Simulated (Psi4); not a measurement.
# UHF/3-21G run of CH2F3Si (SMILES [CH2][Si](F)(F)F)

Aim: the vertical ionisation energy of CH2F3Si at UHF/3-21G, from 2 runs. 

The results are computed with Psi4 1.11.

## (1) The structure to begin with

CH2F3Si: 7 atoms, total charge 0, spin state doublet. SMILES: `[CH2][Si](F)(F)F`. The shape is that of a PBE0-D4/def2-TZVP optimisation.

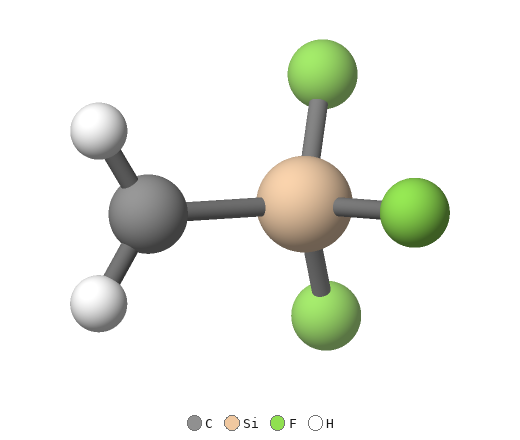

Viewed from a chosen angle; carbon grey, silicon light orange, fluorine green, hydrogen white.

## (2) Energy and gradient at UHF/3-21G

The input, job.in:

```
memory 2200 MB

molecule system {
  0 2
  C
  Si 1 R2
  F 2 R3 1 A3
  F 2 R4 3 A4 1 D4
  F 2 R5 3 A5 4 D5
  H 1 R6 2 A6 3 D6
  H 1 R7 6 A7 2 D7

  R2 = 1.811516
  R3 = 1.576555
  A3 = 111.05376
  R4 = 1.577975
  A4 = 106.80421
  D4 = 123.20232
  R5 = 1.576655
  A5 = 108.20302
  D5 = 114.51359
  R6 = 1.084033
  A6 = 122.16648
  D6 = 27.94633
  R7 = 1.084079
  A7 = 115.63589
  D7 = -178.96505
  symmetry c1
}

set {
  basis         3-21G
  reference     uhf
  puream        true
  e_convergence 1e-09
  d_convergence 1e-08
  scf_type      pk
  maxiter       100
}

result, w = gradient('scf', return_wfn=True)
oeprop(w, 'LOWDIN_CHARGES', 'MULLIKEN_CHARGES', 'DIPOLE', title='SCF')
```

On the command line:

```console
$ psi4 -i job.in -o job.out -n 1
```

job.out:

```text
Psi4 1.11 release

gradient() will perform analytic gradient computation.

   => Loading Basis Set <=

    Name: 3-21G
    Role: ORBITAL
    Keyword: BASIS

         ---------------------------------------------------------
                                   SCF
                              UHF Reference
                        1 Threads,   2098 MiB Core
         ---------------------------------------------------------

  ==> Geometry <==

    Molecular point group: c1
    Full point group: C1

    Geometry (in Angstrom), charge = 0, multiplicity = 2:

       Center              X                  Y                   Z               Mass
    ------------   -----------------  -----------------  -----------------  -----------------
         C           -0.000269115245     0.000182394237    -1.878006728652    12.000000000000
         SI          -0.000269115245     0.000182394237    -0.066490728652    27.976926534650
         F           -0.000269115245    -1.471127726356     0.499876817262    18.998403162730
         F           -1.264245700065     0.723089489056     0.541599417554    18.998403162730
         F            1.265945865130     0.747213075936     0.503145798529    18.998403162730
         H           -0.430315437734    -0.810448034873    -2.455125445211     1.007825032230
         H            0.414013738012     0.818768117213    -2.455513793438     1.007825032230

  Running in c1 symmetry.

  Rotational constants: A =      0.13589  B =      0.12945  C =      0.12626 [cm^-1]
  Rotational constants: A =   4073.99863  B =   3880.88986  C =   3785.11753 [MHz]
  Nuclear repulsion =  252.903408551462348

  Charge       = 0
  Multiplicity = 2
  Electrons    = 49
  Nalpha       = 25
  Nbeta        = 24

  ==> Algorithm <==

  SCF Algorithm Type is PK.
  DIIS enabled.
  MOM disabled.
  Fractional occupation disabled.
  Guess Type is SAD.
  Energy threshold   = 1.00e-09
  Density threshold  = 1.00e-08
  Integral threshold = 1.00e-12

  ==> Primary Basis <==

  Basis Set: 3-21G
    Blend: 3-21G
    Number of shells: 31
    Number of basis functions: 53
    Number of Cartesian functions: 53
    Spherical Harmonics?: true
    Max angular momentum: 1

  ==> Integral Setup <==

  Using in-core PK algorithm.
   Calculation information:
      Number of atoms:                   7
      Number of AO shells:              31
      Number of primitives:             57
      Number of atomic orbitals:        53
      Number of basis functions:        53

      Integral cutoff                 1.00e-12
      Number of threads:                 1

  Performing in-core PK
  Using 2049192 doubles for integral storage.
  We computed 98538 shell quartets total.
  Whereas there are 123256 unique shell quartets.

  ==> DiskJK: Disk-Based J/K Matrices <==

    J tasked:                  Yes
    K tasked:                  Yes
    wK tasked:                  No
    Memory [MiB]:             1573
    Schwarz Cutoff:          1E-12

  Minimum eigenvalue in the overlap matrix is 4.3866071289E-02.
  Reciprocal condition number of the overlap matrix is 1.1652537685E-02.
    Using symmetric orthogonalization.

  ==> Pre-Iterations <==

  SCF Guess: Superposition of Atomic Densities via on-the-fly atomic UHF (no occupation information).

   -------------------------
    Irrep   Nso     Nmo
   -------------------------
     A         53      53
   -------------------------
    Total      53      53
   -------------------------

  ==> Iterations <==

                        Total Energy        Delta E     RMS |[F,P]|

   @UHF iter SAD:  -621.82802867583609   -6.21828e+02   0.00000e+00
   @UHF iter   1:  -623.01871543761445   -1.19069e+00   8.60874e-03 DIIS/ADIIS
   @UHF iter   2:  -623.08542399440341   -6.67086e-02   4.66591e-03 DIIS/ADIIS
   @UHF iter   3:  -623.10069593848641   -1.52719e-02   5.17859e-04 DIIS/ADIIS
   @UHF iter   4:  -623.10151728417236   -8.21346e-04   1.87989e-04 DIIS/ADIIS
   @UHF iter   5:  -623.10165531443636   -1.38030e-04   9.79830e-05 DIIS
   @UHF iter   6:  -623.10170460294034   -4.92885e-05   3.71850e-05 DIIS
   @UHF iter   7:  -623.10171267659825   -8.07366e-06   7.41634e-06 DIIS
   @UHF iter   8:  -623.10171294780423   -2.71206e-07   1.64028e-06 DIIS
   @UHF iter   9:  -623.10171295665930   -8.85507e-09   7.59558e-07 DIIS
   @UHF iter  10:  -623.10171295811119   -1.45189e-09   2.69767e-07 DIIS
   @UHF iter  11:  -623.10171295846555   -3.54362e-10   7.16339e-08 DIIS
   @UHF iter  12:  -623.10171295849284   -2.72848e-11   1.28427e-08 DIIS
   @UHF iter  13:  -623.10171295849341   -5.68434e-13   3.12432e-09 DIIS
  Energy and wave function converged.

  ==> Post-Iterations <==

   @Spin Contamination Metric:   9.784273160E-03
   @S^2 Expected:                7.500000000E-01
   @S^2 Observed:                7.597842732E-01
   @S   Expected:                5.000000000E-01
   @S   Observed:                5.000000000E-01

    Orbital Energies [Eh]
    ---------------------

    Alpha Occupied:

       1A    -68.470598     2A    -26.171712     3A    -26.171199
       4A    -26.170419     5A    -11.224303     6A     -6.259402
       7A     -4.357769     8A     -4.357641     9A     -4.356019
      10A     -1.627644    11A     -1.593509    12A     -1.592219
      13A     -1.007675    14A     -0.798477    15A     -0.718738
      16A     -0.717739    17A     -0.710009    18A     -0.662664
      19A     -0.659237    20A     -0.646080    21A     -0.642008
      22A     -0.632658    23A     -0.620161    24A     -0.563442
      25A     -0.449461

    Alpha Virtual:

      26A      0.210332    27A      0.223821    28A      0.269213
      29A      0.276339    30A      0.320922    31A      0.349941
      32A      0.470802    33A      0.575989    34A      0.581271
      35A      0.611359    36A      0.947885    37A      0.973704
      38A      1.031760    39A      1.283324    40A      1.309756
      41A      1.740708    42A      2.166660    43A      2.180147
      44A      2.246829    45A      2.316762    46A      2.318275
      47A      2.385088    48A      2.387760    49A      2.467285
      50A      2.508202    51A      3.682715    52A      3.736858
      53A      4.086432

    Beta Occupied:

       1A    -68.471170     2A    -26.171583     3A    -26.171085
       4A    -26.169912     5A    -11.202050     6A     -6.260398
       7A     -4.358036     8A     -4.357811     9A     -4.357729
      10A     -1.627021    11A     -1.593246    12A     -1.591000
      13A     -0.913991    14A     -0.792402    15A     -0.718320
      16A     -0.713973    17A     -0.705569    18A     -0.660303
      19A     -0.657253    20A     -0.644504    21A     -0.640647
      22A     -0.631445    23A     -0.605897    24A     -0.540107

    Beta Virtual:

      25A      0.060105    26A      0.223589    27A      0.226309
      28A      0.279362    29A      0.316081    30A      0.329803
      31A      0.363697    32A      0.483276    33A      0.579160
      34A      0.584713    35A      0.611362    36A      0.991230
      37A      1.043968    38A      1.077497    39A      1.293033
      40A      1.314914    41A      1.783651    42A      2.167811
      43A      2.180921    44A      2.247426    45A      2.317041
      46A      2.319124    47A      2.386158    48A      2.387557
      49A      2.467477    50A      2.510396    51A      3.684253
      52A      3.737129    53A      4.086947

    Final Occupation by Irrep:
              A
    DOCC [    24 ]
    SOCC [     1 ]
    NA   [    25 ]
    NB   [    24 ]

  @UHF Final Energy:  -623.10171295849341

   => Energetics <=

    Nuclear Repulsion Energy =            252.9034085514623484
    One-Electron Energy =               -1370.2740101007891553
    Two-Electron Energy =                 494.2688885908333418
    Total Energy =                       -623.1017129584934082

  UHF NO Occupations:
  HONO-2 :   23  A 1.9988061
  HONO-1 :   24  A 1.9971938
  HONO-0 :   25  A 1.0000000
  LUNO+0 :   26  A 0.0028062
  LUNO+1 :   27  A 0.0011939
  LUNO+2 :   28  A 0.0008680
  LUNO+3 :   29  A 0.0000248

Computation Completed

Properties will be evaluated at   0.000000,   0.000000,   0.000000 [a0]

Properties computed using the SCF density matrix

 Multipole Moments:

 ------------------------------------------------------------------------------------
     Multipole            Electronic (a.u.)      Nuclear  (a.u.)        Total (a.u.)
 ------------------------------------------------------------------------------------

 L = 1.  Multiply by 2.5417464519 to convert [e a0] to [Debye]
 Dipole X            :          0.0089933           -0.0166382           -0.0076449
 Dipole Y            :         -0.0052775            0.0085822            0.0033047
 Dipole Z            :          4.8687844           -6.0621498           -1.1933654
 Magnitude           :                                                    1.1933945

 ------------------------------------------------------------------------------------

	total time  =          1 seconds =       0.02 minutes

         ------------------------------------------------------------
                                   SCF GRAD
         ------------------------------------------------------------

  ==> Geometry <==

    Molecular point group: c1
    Full point group: C1

    Geometry (in Angstrom), charge = 0, multiplicity = 2:

       Center              X                  Y                   Z               Mass
    ------------   -----------------  -----------------  -----------------  -----------------
         C           -0.000269115245     0.000182394237    -1.878006728652    12.000000000000
         SI          -0.000269115245     0.000182394237    -0.066490728652    27.976926534650
         F           -0.000269115245    -1.471127726356     0.499876817262    18.998403162730
         F           -1.264245700065     0.723089489056     0.541599417554    18.998403162730
         F            1.265945865130     0.747213075936     0.503145798529    18.998403162730
         H           -0.430315437734    -0.810448034873    -2.455125445211     1.007825032230
         H            0.414013738012     0.818768117213    -2.455513793438     1.007825032230

  Nuclear repulsion =  252.903408551462348

  ==> Basis Set <==

  Basis Set: 3-21G
    Blend: 3-21G
    Number of shells: 31
    Number of basis functions: 53
    Number of Cartesian functions: 53
    Spherical Harmonics?: true
    Max angular momentum: 1

  ==> DirectJKGrad: Integral-Direct SCF Gradients <==

    Gradient:                    1
    J tasked:                  Yes
    K tasked:                  Yes
    wK tasked:                  No
    Integrals threads:           1
    Schwarz Cutoff:          1E-12

  -Total Gradient:
     Atom            X                  Y                   Z
    ------   -----------------  -----------------  -----------------
       1       -0.001071311013     0.000625854357     0.020658448210
       2        0.001951756558    -0.001317862838     0.020435919950
       3       -0.000497101249     0.021154970880    -0.011183959089
       4        0.017660007905    -0.010045312619    -0.012002496201
       5       -0.018447134200    -0.010256303366    -0.011271607079
       6       -0.002468351361    -0.005241860845    -0.003286603930
       7        0.002872133358     0.005080514432    -0.003349701861

	total time  =          0 seconds =       0.00 minutes

Properties will be evaluated at   0.000000,   0.000000,   0.000000 [a0]

Properties computed using the SCF density matrix

 Multipole Moments:

 ------------------------------------------------------------------------------------
     Multipole            Electronic (a.u.)      Nuclear  (a.u.)        Total (a.u.)
 ------------------------------------------------------------------------------------

 L = 1.  Multiply by 2.5417464519 to convert [e a0] to [Debye]
 Dipole X            :          0.0089933           -0.0166382           -0.0076449
 Dipole Y            :         -0.0052775            0.0085822            0.0033047
 Dipole Z            :          4.8687844           -6.0621498           -1.1933654
 Magnitude           :                                                    1.1933945

 ------------------------------------------------------------------------------------
  Mulliken Charges: (a.u.)
   Center  Symbol    Alpha    Beta     Spin     Total
       1     C     4.10581  2.87804  1.22776 -0.98385
       2    SI     5.97681  6.00594 -0.02913  2.01725
       3     F     4.76111  4.75972  0.00139 -0.52083
       4     F     4.76227  4.75550  0.00677 -0.51778
       5     F     4.76120  4.75934  0.00186 -0.52054
       6     H     0.31622  0.42056 -0.10434  0.26322
       7     H     0.31658  0.42090 -0.10432  0.26252

   Total alpha = 25.00000, Total beta = 24.00000, Total charge =  0.00000

  Lowdin Charges: (a.u.)
   Center  Symbol    Alpha    Beta     Spin     Total
       1     C     3.79542  2.69999  1.09544 -0.49541
       2    SI     6.33192  6.33130  0.00062  1.33678
       3     F     4.68947  4.68725  0.00222 -0.37672
       4     F     4.69298  4.68409  0.00890 -0.37707
       5     F     4.68977  4.68696  0.00281 -0.37673
       6     H     0.40013  0.45512 -0.05499  0.14475
       7     H     0.40031  0.45530 -0.05499  0.14439

  Total alpha = 25.00000, Total beta = 24.00000, Total charge =  0.00000

    Psi4 run time: 0:00:00.95
```

Wall time 1.9 s (1 thread of Intel Xeon 6975P-C (Granite Rapids), shared host); peak memory 0.2 GiB.

(Part 1 of 2 ends here.)
